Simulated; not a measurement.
# The pair CO···FH₃Si: a pair, distance and angle

Aim: map the energy of the pair CO···FH₃Si over two coordinates, and find its wells, ridges and stiffness.

Computed with an electronic-structure code. Level: RHF/def2-SVPD.

### 1 Where the work starts

7 atoms, charge 0, spin multiplicity 1.

Atoms are counted from 1 here; the program's logs count them from 0.

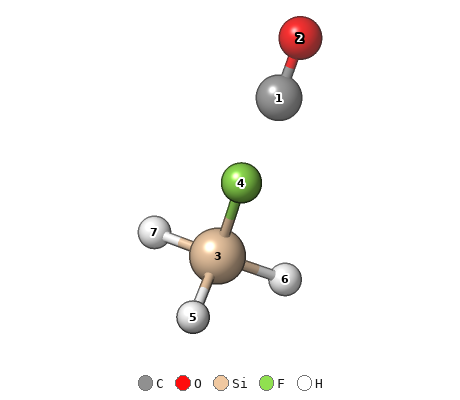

As it starts; carbon grey, oxygen red, silicon light orange, fluorine green, hydrogen white; atoms are numbered from 1 in the order of the file.

Coordinates:

```mol
CH3FOSi
  3D, bonds by distance, orders not assigned

  7  5  0  0  0  0  0  0  0  0999 V2000
   -0.3740   -0.5309   -2.2178 C   0  0
   -0.1262   -0.1486   -3.2643 O   0  0
    0.0729    0.0943    1.1314 Si  0  0
    0.7663    1.1599    0.0597 F   0  0
    0.4107    0.5819    2.5079 H   0  0
    0.6568   -1.2611    0.8800 H   0  0
   -1.4065    0.1044    0.9028 H   0  0
  1  2  8  0
  3  4  8  0
  3  5  8  0
  3  6  8  0
  3  7  8  0
M  END
```

This geometry comes from a loose relaxation at PBE in a small basis, which is not shown.

### 2 The minimum at this level

Contents of input.yaml:

```yaml
crystal:
  periodic: [false, false, false]
  atoms:
    - { symbol: C, position_ang: [-0.373959, -0.530907, -2.217767] }
    - { symbol: O, position_ang: [-0.12619, -0.148561, -3.26425] }
    - { symbol: Si, position_ang: [0.072926, 0.094285, 1.131439] }
    - { symbol: F, position_ang: [0.76633, 1.159911, 0.059717] }
    - { symbol: H, position_ang: [0.410652, 0.581909, 2.507931] }
    - { symbol: H, position_ang: [0.656768, -1.261079, 0.880002] }
    - { symbol: H, position_ang: [-1.406526, 0.104443, 0.902829] }
basis:
  gaussian: { orbitals: def2-SVPD }
hamiltonian:
  xc: hf
output:
  forces: true
relax:
  f_tol: 0.003
  max_steps: 120
```

On the command line:

```
$ dft run input.yaml --threads 1 --pin off --max-ram 2560MiB --backend cpu --events-out ev --progress --plain --runs-dir out
```

The log of the run, cut to the lines that bear on the results:

```text
Warning: RAYON_NUM_THREADS=1 ignored (pool sized by the plan → 1); use --threads N
[...]
Functional definition: HF
[...]
1167 factors; integrals over basis functions are off by at most 4.9e-4 eV
[...]
mean field -13677.81087054 eV, -502.6502783391 hartree, gradient 4.1e-5 eV, S^2 0.000000; 0 other end points of the search recorded, 0 dependent functions left out
[...]
reference -13677.81087054 eV, -502.6502783391 hartree; 20, 20 occupied and 94, 94 virtual orbitals, 1167 factors
relax step   1: F+E_penalty+E_count = -13677.81087054 eV  Δ(F+E_penalty+E_count) = +0.000e0 eV  max|allowed force component| = 4.365e0 eV/Å  Δτ_max = 0.0000 Å  (38 SCF iters, accepted)
[...]
relax step   4: F+E_penalty+E_count = -13677.95552546 eV  Δ(F+E_penalty+E_count) = -2.729e-3 eV  max|allowed force component| = 2.019e-1 eV/Å  Δτ_max = 0.0320 Å  (35 SCF iters, accepted)
[...]
relax step   7: F+E_penalty+E_count = -13677.95620225 eV  Δ(F+E_penalty+E_count) = -1.501e-4 eV  max|allowed force component| = 7.863e-3 eV/Å  Δτ_max = 0.0127 Å  (36 SCF iters, accepted)
[...]
relax step  10: F+E_penalty+E_count = -13677.95623617 eV  Δ(F+E_penalty+E_count) = -2.930e-6 eV  max|allowed force component| = 6.890e-3 eV/Å  Δτ_max = 0.0054 Å  (36 SCF iters, accepted)
[...]
relax step  12: F+E_penalty+E_count = -13677.95624070 eV  Δ(F+E_penalty+E_count) = -2.935e-6 eV  max|allowed force component| = 3.756e-3 eV/Å  Δτ_max = 0.0052 Å  (35 SCF iters, accepted)
[...]
relax step  13: F+E_penalty+E_count = -13677.95624254 eV  Δ(F+E_penalty+E_count) = -1.838e-6 eV  max|allowed force component| = 2.127e-3 eV/Å  Δτ_max = 0.0057 Å  (35 SCF iters, accepted)
1167 factors; integrals over basis functions are off by at most 4.4e-4 eV
[...]
mean field -13677.95624254 eV, -502.6556206616 hartree, gradient 8.2e-5 eV, S^2 0.000000; 1 other end points of the search recorded, 0 dependent functions left out
[...]
reference -13677.95624254 eV, -502.6556206616 hartree; 20, 20 occupied and 94, 94 virtual orbitals, 1167 factors
Total energy: -13677.95624254 eV, -502.6556206616 hartree
Atom 0 at    -0.372263    -0.525942    -2.556913 Å, force     0.000181     0.000292    -0.001027 eV/Å
Atom 1 at    -0.177154    -0.215988    -3.602234 Å, force    -0.000187    -0.000305     0.001122 eV/Å
Atom 2 at     0.086228     0.112161     1.265771 Å, force     0.000880     0.001235    -0.002127 eV/Å
Atom 3 at     0.756492     1.140139     0.202675 Å, force    -0.000692    -0.001000     0.000874 eV/Å
Atom 4 at     0.418875     0.595578     2.619136 Å, force    -0.000035    -0.000049     0.000870 eV/Å
Atom 5 at     0.658993    -1.224700     1.026174 Å, force    -0.000251     0.000020     0.000154 eV/Å
Atom 6 at    -1.371169     0.118754     1.045293 Å, force     0.000105    -0.000193     0.000134 eV/Å
Dipole moment:    -0.151454    -0.232386     0.247351 e Å
```

Wall time 63 s (1 thread of Arm Neoverse N1, shared host); peak memory 0.21 GiB.

Along the way:

```tsv
step	energy from step 1 (eV)	largest force component (eV/Å)
1	0.0000	4.3647
2	-0.1316	0.7218
3	-0.1419	0.6122
4	-0.1447	0.2019
5	-0.1452	0.1110
6	-0.1452	0.0904
7	-0.1453	0.0079
8	-0.1453	0.0054
9	-0.1454	0.0042
10	-0.1454	0.0069
11	-0.1454	0.0048
12	-0.1454	0.0038
13	-0.1454	0.0021
```

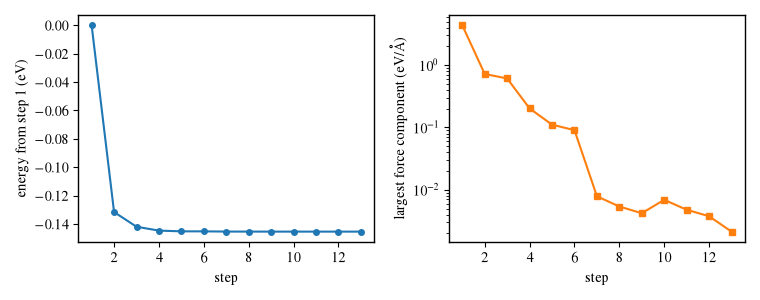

Energy and largest force along the relaxation.

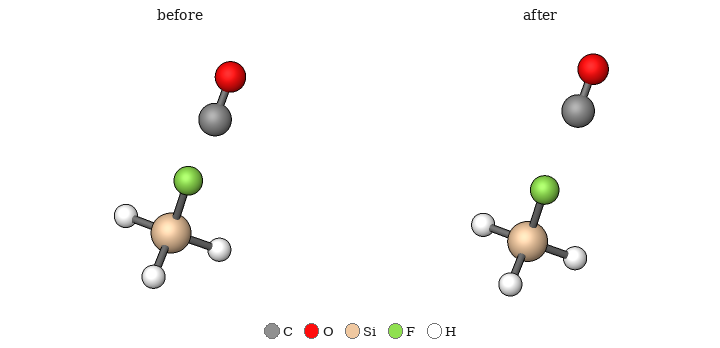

Before and after, at one scale.

Distances of close pairs at the start and the end, largest changes first:

```tsv
bond	before (Å)	after (Å)	change (Å)
Si3–F4	1.663	1.624	-0.039
C1–O2	1.141	1.108	-0.034
Si3–H5	1.499	1.475	-0.024
Si3–H7	1.497	1.474	-0.023
Si3–H6	1.497	1.474	-0.023
```

### 3 Reference: SiH3F by itself, as typed

Contents of input.yaml:

```yaml
crystal:
  periodic: [false, false, false]
  atoms:
    - { symbol: Si, position_ang: [0.086228, 0.112161, 1.265771] }
    - { symbol: F, position_ang: [0.756492, 1.140139, 0.202675] }
    - { symbol: H, position_ang: [0.418875, 0.595578, 2.619136] }
    - { symbol: H, position_ang: [0.658993, -1.2247, 1.026174] }
    - { symbol: H, position_ang: [-1.371169, 0.118754, 1.045293] }
basis:
  gaussian: { orbitals: def2-SVPD }
hamiltonian:
  xc: hf
output:
  forces: true
```

On the command line:

```
$ dft run input.yaml --threads 1 --pin off --max-ram 2560MiB --backend cpu --events-out ev --progress --plain --runs-dir out
```

The log of the run, cut to the lines that bear on the results:

```text
Warning: RAYON_NUM_THREADS=1 ignored (pool sized by the plan → 1); use --threads N
[...]
Functional definition: HF
[...]
688 factors; integrals over basis functions are off by at most 8.7e-4 eV
[...]
mean field -10612.50113964 eV, -390.0022234703 hartree, gradient 1.6e-5 eV, S^2 0.000000; 0 other end points of the search recorded, 0 dependent functions left out
[...]
reference -10612.50113964 eV, -390.0022234703 hartree; 13, 13 occupied and 58, 58 virtual orbitals, 688 factors
Total energy: -10612.50113964 eV, -390.0022234703 hartree
Atom 0 at     0.086228     0.112161     1.265771 Å, force     0.044746     0.067167     0.022535 eV/Å
Atom 1 at     0.756492     1.140139     0.202675 Å, force    -0.025220    -0.038178     0.008671 eV/Å
Atom 2 at     0.418875     0.595578     2.619136 Å, force    -0.008012    -0.012069    -0.001316 eV/Å
Atom 3 at     0.658993    -1.224700     1.026174 Å, force    -0.004152    -0.009532    -0.014950 eV/Å
Atom 4 at    -1.371169     0.118754     1.045293 Å, force    -0.007363    -0.007387    -0.014941 eV/Å
Dipole moment:    -0.148584    -0.227796     0.230158 e Å
```

Run time: 0.95 s. Hardware: 1 thread of Arm Neoverse N1, shared host; peak memory 0.093 GiB.

### 4 Reference: CO by itself, as typed

Contents of input.yaml:

```yaml
crystal:
  periodic: [false, false, false]
  atoms:
    - { symbol: C, position_ang: [-0.372263, -0.525942, -2.556913] }
    - { symbol: O, position_ang: [-0.177154, -0.215988, -3.602234] }
basis:
  gaussian: { orbitals: def2-SVPD }
hamiltonian:
  xc: hf
output:
  forces: true
```

On the command line:

```
$ dft run input.yaml --threads 1 --pin off --max-ram 2560MiB --backend cpu --events-out ev --progress --plain --runs-dir out
```

The log of the run:

```text
Warning: RAYON_NUM_THREADS=1 ignored (pool sized by the plan → 1); use --threads N
Engine: dft, aarch64-unknown-linux-gnu
Functional definition: HF
  exchange = exact_x
  correlation = 0
425 factors; integrals over basis functions are off by at most 1.4e-3 eV
mean field evaluation 1: about -3064.2457 eV, gradient 2.5e1 eV
mean field evaluation 2: about -3064.2529 eV, gradient 2.5e1 eV
mean field evaluation 4: about -3065.4196 eV, gradient 1.7e0 eV
mean field evaluation 8: about -3065.4285 eV, gradient 7.5e-5 eV
mean field -3065.42852826 eV, -112.6524205913 hartree, gradient 1.1e-5 eV, S^2 0.000000; 0 other end points of the search recorded, 0 dependent functions left out
the calculation of the forces begins
reference -3065.42852826 eV, -112.6524205913 hartree; 7, 7 occupied and 36, 36 virtual orbitals, 425 factors
Total energy: -3065.42852826 eV, -112.6524205913 hartree
Atom 0 at    -0.372263    -0.525942    -2.556913 Å, force    -0.008201    -0.013029     0.043940 eV/Å
Atom 1 at    -0.177154    -0.215988    -3.602234 Å, force     0.008201     0.013029    -0.043940 eV/Å
Dipole moment:    -0.004994    -0.007933     0.026754 e Å
```

Run time: 0.38 s. Hardware: 1 thread of Arm Neoverse N1, shared host; peak memory 0.067 GiB.

### 5 Plan of the scan

The axes are (1) distance Si3···C1: 15 values from 3.278 to 5.878 Å; (2) turn of C1, O2 about Si3: 15 values from −90.0 °.

Nothing else is relaxed (both partners rigid). Energies count from the two partners far apart, frozen as in the relaxed pair, each in its own basis (no counterpoise correction). Points are written as (first, second).

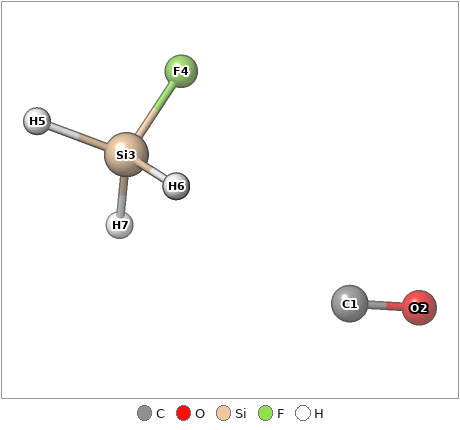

The geometry at (4.072 Å, 25.7°).

Of the runs on the grid, 3 are shown in the steps below; the others differ only in the two coordinates.

### 6 The run at (4.072 Å, 25.7°)

Contents of input.yaml:

```yaml
crystal:
  periodic: [false, false, false]
  atoms:
    - { symbol: C, position_ang: [-1.297544, -1.932201, -1.972584] }
    - { symbol: O, position_ang: [-1.373109, -2.030391, -3.073258] }
    - { symbol: Si, position_ang: [0.086228, 0.112161, 1.265771] }
    - { symbol: F, position_ang: [0.756492, 1.140139, 0.202675] }
    - { symbol: H, position_ang: [0.418875, 0.595578, 2.619136] }
    - { symbol: H, position_ang: [0.658993, -1.2247, 1.026174] }
    - { symbol: H, position_ang: [-1.371169, 0.118754, 1.045293] }
basis:
  gaussian: { orbitals: def2-SVPD }
hamiltonian:
  xc: hf
output:
  forces: true
```

On the command line:

```
$ dft run input.yaml --threads 1 --pin off --max-ram 2560MiB --backend cpu --events-out ev --progress --plain --runs-dir out
```

The log of the run, cut to the lines that bear on the results:

```text
Warning: RAYON_NUM_THREADS=1 ignored (pool sized by the plan → 1); use --threads N
[...]
Functional definition: HF
[...]
1113 factors; integrals over basis functions are off by at most 1.3e-3 eV
[...]
mean field -13677.93885854 eV, -502.6549818115 hartree, gradient 1.5e-5 eV, S^2 0.000000; 0 other end points of the search recorded, 0 dependent functions left out
[...]
reference -13677.93885854 eV, -502.6549818115 hartree; 20, 20 occupied and 94, 94 virtual orbitals, 1113 factors
Total energy: -13677.93885854 eV, -502.6549818115 hartree
Atom 0 at    -1.297544    -1.932201    -1.972584 Å, force     0.009503     0.014958    -0.041941 eV/Å
Atom 1 at    -1.373109    -2.030391    -3.073258 Å, force    -0.008031    -0.012441     0.021132 eV/Å
Atom 2 at     0.086228     0.112161     1.265771 Å, force     0.007273     0.010374     0.034629 eV/Å
Atom 3 at     0.756492     1.140139     0.202675 Å, force    -0.017309    -0.025891    -0.014526 eV/Å
Atom 4 at     0.418875     0.595578     2.619136 Å, force    -0.000418    -0.000665     0.003457 eV/Å
Atom 5 at     0.658993    -1.224700     1.026174 Å, force     0.004657     0.006708    -0.001372 eV/Å
Atom 6 at    -1.371169     0.118754     1.045293 Å, force     0.004325     0.006957    -0.001381 eV/Å
Dipole moment:    -0.153412    -0.235306     0.244736 e Å
```

It took 3.3 s on 1 thread of Arm Neoverse N1, shared host; peak memory 0.19 GiB.

On the map this point reads −0.009 eV.

### 7 The run at (4.679 Å, 77.1°)

input.yaml, as its differences from that of step 6:

```diff
@@ -3,4 +3,4 @@
   atoms:
-    - { symbol: C, position_ang: [-1.297544, -1.932201, -1.972584] }
-    - { symbol: O, position_ang: [-1.373109, -2.030391, -3.073258] }
+    - { symbol: C, position_ang: [-2.496381, -3.788185, 1.16342] }
+    - { symbol: O, position_ang: [-3.0179, -4.56742, 0.573805] }
     - { symbol: Si, position_ang: [0.086228, 0.112161, 1.265771] }
```

On the command line:

```
$ dft run input.yaml --threads 1 --pin off --max-ram 2560MiB --backend cpu --events-out ev --progress --plain --runs-dir out
```

The log of the run, cut to the lines that bear on the results:

```text
Warning: RAYON_NUM_THREADS=1 ignored (pool sized by the plan → 1); use --threads N
[...]
Functional definition: HF
[...]
1113 factors; integrals over basis functions are off by at most 8.6e-4 eV
[...]
mean field -13677.93855543 eV, -502.6549706722 hartree, gradient 1.4e-5 eV, S^2 0.000000; 0 other end points of the search recorded, 0 dependent functions left out
[...]
reference -13677.93855543 eV, -502.6549706722 hartree; 20, 20 occupied and 94, 94 virtual orbitals, 1113 factors
Total energy: -13677.93855543 eV, -502.6549706722 hartree
Atom 0 at    -2.496381    -3.788185     1.163420 Å, force     0.002406     0.003737    -0.007029 eV/Å
Atom 1 at    -3.017900    -4.567420     0.573805 Å, force     0.000365     0.000437     0.007839 eV/Å
Atom 2 at     0.086228     0.112161     1.265771 Å, force     0.027143     0.040368     0.036344 eV/Å
Atom 3 at     0.756492     1.140139     0.202675 Å, force    -0.020694    -0.031252     0.002661 eV/Å
Atom 4 at     0.418875     0.595578     2.619136 Å, force    -0.006876    -0.010362    -0.000647 eV/Å
Atom 5 at     0.658993    -1.224700     1.026174 Å, force     0.000072    -0.002300    -0.019585 eV/Å
Atom 6 at    -1.371169     0.118754     1.045293 Å, force    -0.002417    -0.000629    -0.019583 eV/Å
Dipole moment:    -0.141389    -0.217164     0.246273 e Å
```

Run time: 3.1 s. Hardware: 1 thread of Arm Neoverse N1, shared host; peak memory 0.18 GiB.

On the map this point reads −0.009 eV.

### 8 Grid point (3.893 Å, 0.0°)

input.yaml, as its differences from that of step 7:

```diff
@@ -3,4 +3,4 @@
   atoms:
-    - { symbol: C, position_ang: [-2.496381, -3.788185, 1.16342] }
-    - { symbol: O, position_ang: [-3.0179, -4.56742, 0.573805] }
+    - { symbol: C, position_ang: [-0.371135, -0.524372, -2.547508] }
+    - { symbol: O, position_ang: [-0.176026, -0.214418, -3.592829] }
     - { symbol: Si, position_ang: [0.086228, 0.112161, 1.265771] }
```

On the command line:

```
$ dft run input.yaml --threads 1 --pin off --max-ram 2560MiB --backend cpu --events-out ev --progress --plain --runs-dir out
```

The log of the run, cut to the lines that bear on the results:

```text
Warning: RAYON_NUM_THREADS=1 ignored (pool sized by the plan → 1); use --threads N
[...]
Functional definition: HF
[...]
1113 factors; integrals over basis functions are off by at most 1.1e-3 eV
[...]
mean field -13677.95622847 eV, -502.6556201447 hartree, gradient 1.4e-5 eV, S^2 0.000000; 0 other end points of the search recorded, 0 dependent functions left out
[...]
reference -13677.95622847 eV, -502.6556201447 hartree; 20, 20 occupied and 94, 94 virtual orbitals, 1113 factors
Total energy: -13677.95622847 eV, -502.6556201447 hartree
Atom 0 at    -0.371135    -0.524372    -2.547508 Å, force     0.000036     0.000091    -0.002354 eV/Å
Atom 1 at    -0.176026    -0.214418    -3.592829 Å, force    -0.000250    -0.000405     0.001502 eV/Å
Atom 2 at     0.086228     0.112161     1.265771 Å, force     0.000470     0.000605    -0.002045 eV/Å
Atom 3 at     0.756492     1.140139     0.202675 Å, force    -0.000285    -0.000387     0.001246 eV/Å
Atom 4 at     0.418875     0.595578     2.619136 Å, force     0.000059     0.000096     0.000858 eV/Å
Atom 5 at     0.658993    -1.224700     1.026174 Å, force    -0.000241     0.000140     0.000407 eV/Å
Atom 6 at    -1.371169     0.118754     1.045293 Å, force     0.000212    -0.000139     0.000386 eV/Å
Dipole moment:    -0.151437    -0.232359     0.247260 e Å
```

Run time: 3.5 s. Hardware: 1 thread of Arm Neoverse N1, shared host; peak memory 0.19 GiB.

Energy on the map's scale: −0.027 eV.

(Continued in part 2 of 2.)
